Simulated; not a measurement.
CH₅BOSi: several calculations on one system

### Relaxation

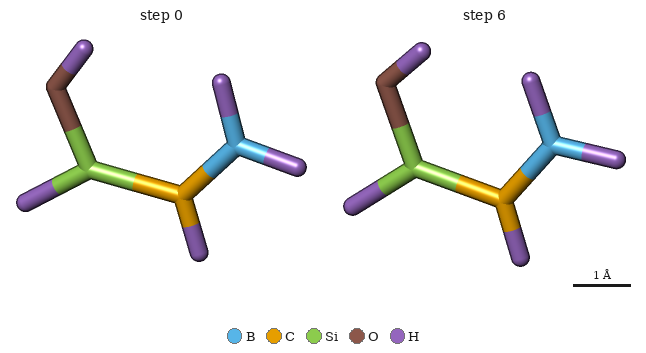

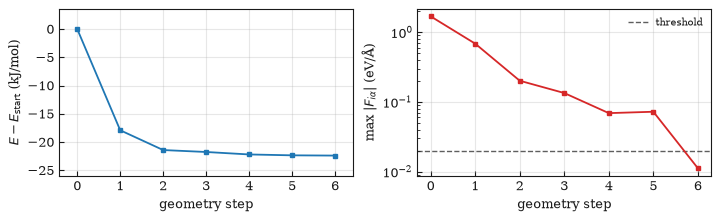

First and last geometry of a relaxation of CH$_{5}$BOSi, with the history of the run. A stick model, seen at a tilt.

The run was meant to prepare an end point of a later path (hydrogen shift) calculation, from a guessed geometry; whether the relaxed structure still is that end point isn't judged here.

Theory: RKS PBE0/def2-SVP. Settings: no spin polarisation; force threshold 0.02 eV/Å; at most 50 steps.

Question: Read the history and describe the run.

Answer: It converged. The atom that moves furthest after the best rigid fit is an H atom (0.28 Å). Largest moves by element: H 0.28 Å, O 0.16 Å, B 0.13 Å, C 0.10 Å, Si 0.06 Å. Among the contacts that change: C–Si 1.779 → 1.722 Å, B–H 1.181 → 1.225 Å, H–Si 1.449 → 1.481 Å, O–Si 1.619 → 1.638 Å. Among the angles between lasting bonds that change: B–C–Si 124.9° → 115.6°, C–Si–H 138.3° → 129.8°, Si–O–H 121.3° → 113.7°. Over 6 geometry steps the energy falls by 22.4 kJ/mol. Largest force component: 1.7 eV/Å at the start, 0.011 eV/Å at the end. Cost: 18 s on 2 threads of Intel(R) Xeon(R) Platinum 8488C (Sapphire Rapids), with other jobs on the host, peak memory 0.17 GiB.

### Relaxation

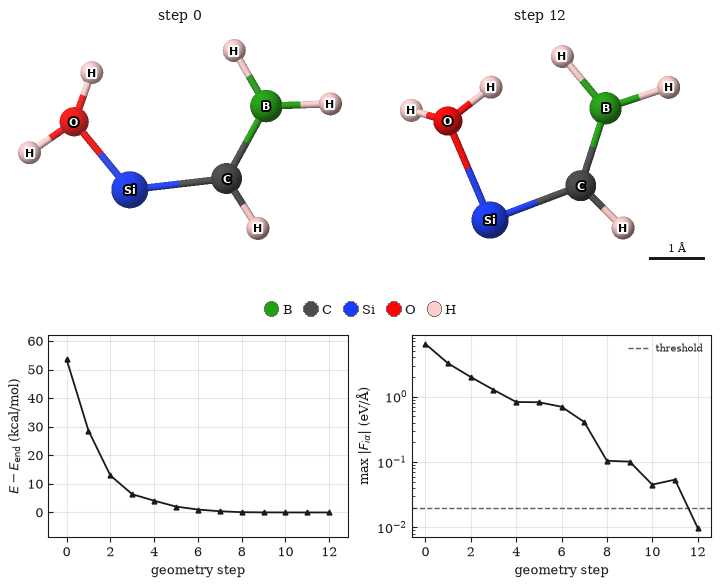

First and last geometry of a relaxation of CH5BOSi, with the history of the run. A ball-and-stick model, seen face on.

The run was meant to prepare an end point of a later path (hydrogen shift) calculation, from a guessed geometry; whether the relaxed structure still is that end point isn't judged here.

These are results of RKS PBE0/def2-SVP, not measurements.

Input file:
```yaml
crystal:
  periodic: [false, false, false]
  atoms:
    - { symbol: B, position_ang: [-0.16913, 1.24073, -0.99163] }
    - { symbol: C, position_ang: [0.40867, -0.14313, -0.84889] }
    - { symbol: Si, position_ang: [0.28604, -1.15292, 0.6112] }
    - { symbol: O, position_ang: [-0.48187, -0.67294, 1.95286] }
    - { symbol: H, position_ang: [-0.03887, 1.83711, -1.99531] }
    - { symbol: H, position_ang: [-0.76072, 1.7524, -0.10717] }
    - { symbol: H, position_ang: [0.94551, -0.57965, -1.68466] }
    - { symbol: H, position_ang: [-0.2972, -1.50658, 2.45389] }
    - { symbol: H, position_ang: [-0.90106, 0.18197, 2.00398] }
basis:
  gaussian: { orbitals: def2-SVP }
hamiltonian:
  xc: pbe0
relax:
  f_tol: 0.02
  max_steps: 50
```

Run as
```bash
dft run input.yaml --threads 2 --pin off --max-ram 3072MiB --backend cpu --events-out ev --progress --plain --runs-dir out
```

> What do the curves and the structures tell?

It converged. H8 moves most after the best rigid fit: 0.95 Å. Largest moves by element: H 0.95 Å, Si 0.56 Å, B 0.39 Å, O 0.36 Å, C 0.18 Å. Near-neighbour distances that change, for instance: Si3–H8 1.965 → 2.574 Å, Si3–O4 1.619 → 1.962 Å, B1–H6 1.181 → 1.245 Å, O4–H9 0.954 → 1.005 Å. Among the angles between lasting bonds that change: H8–O4–H9 144.1° → 110.5°, C2–Si3–O4 123.0° → 92.5°, Si3–O4–H8 94.7° → 119.1°. Over 12 geometry steps the energy falls by 53.6 kcal/mol. The largest force component goes from 6.4 to 0.0099 eV/Å.

### Path

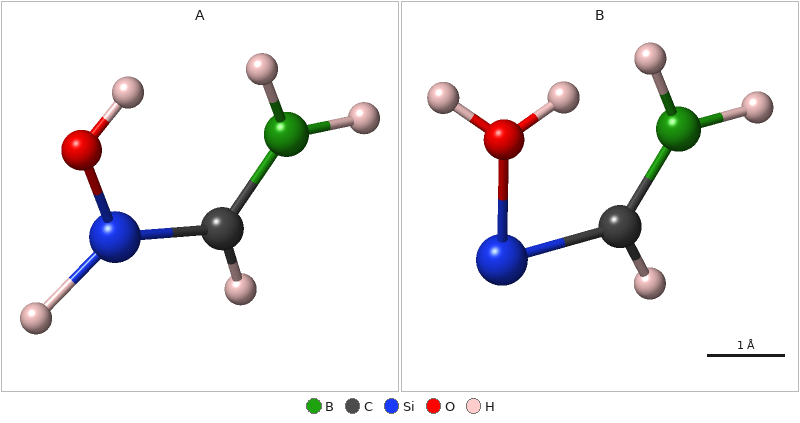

The two relaxed end points of a path for CH₅BOSi. A ball-and-stick model, seen at a tilt.

These are results of an electronic-structure code, RKS PBE0/def2-SVP, not measurements.

Settings: 7 movable images; climbing image; force threshold 0.03 eV/Å; iteration limit 60.

Start:
```xyz
9

B    -0.1643    1.1453   -0.8968
C     0.4555   -0.2235   -0.8715
Si    0.2647   -1.0989    0.5993
O    -0.5319   -0.5266    1.9115
H    -0.1095    1.8731   -1.8640
H    -0.7587    1.5799    0.0820
H     0.9973   -0.6592   -1.7168
H     0.7419   -2.4520    0.9671
H    -0.8949    0.3621    1.7891
```

End:
```xyz
9

B    -0.2183    0.9813   -0.7314
C     0.6507   -0.2073   -0.9836
Si    0.9039   -1.6010    0.0746
O    -0.0504   -0.7527    1.5641
H    -0.4095    1.8912   -1.5071
H    -0.8564    1.1436    0.3257
H     1.1517   -0.2784   -1.9606
H    -0.7197   -1.2596    2.0422
H    -0.4519    0.0829    1.1760
```

Predict the minimum-energy path and its barrier.

Forward barrier 3.01 eV, backward barrier 1.66 eV, with image 4 at the top; the reaction energy is +1.35 eV. A hydrogen atom shifts from one atom to another. Breaking: Si3–H8 (1.48 → 1.64 at the top → 2.57 Å). Forming: O4–H8 (2.49 → 1.30 at the top → 0.97 Å). The band converged in 14 iterations, with a climbing image at the top.

Energies of the converged images:

```json
{"image": "0", "path (Å)": "0.00", "E (eV)": "0.000"}
{"image": "1", "path (Å)": "0.42", "E (eV)": "0.136"}
{"image": "2", "path (Å)": "0.84", "E (eV)": "0.760"}
{"image": "3", "path (Å)": "1.25", "E (eV)": "2.014"}
{"image": "4", "path (Å)": "1.67", "E (eV)": "3.010"}
{"image": "5", "path (Å)": "2.13", "E (eV)": "2.036"}
{"image": "6", "path (Å)": "2.58", "E (eV)": "1.574"}
{"image": "7", "path (Å)": "3.04", "E (eV)": "1.417"}
{"image": "8", "path (Å)": "3.49", "E (eV)": "1.352"}
```

The geometry at the top of the path:

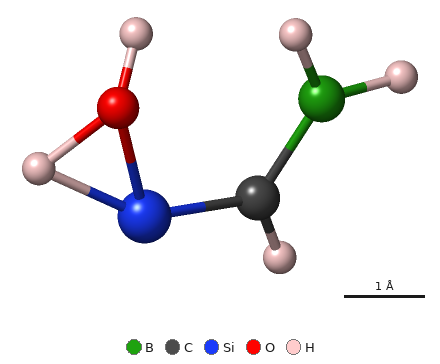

The run took 3.1 min on 2 threads of Intel(R) Xeon(R) Platinum 8488C (Sapphire Rapids), with other jobs on the host, peak memory 0.17 GiB.
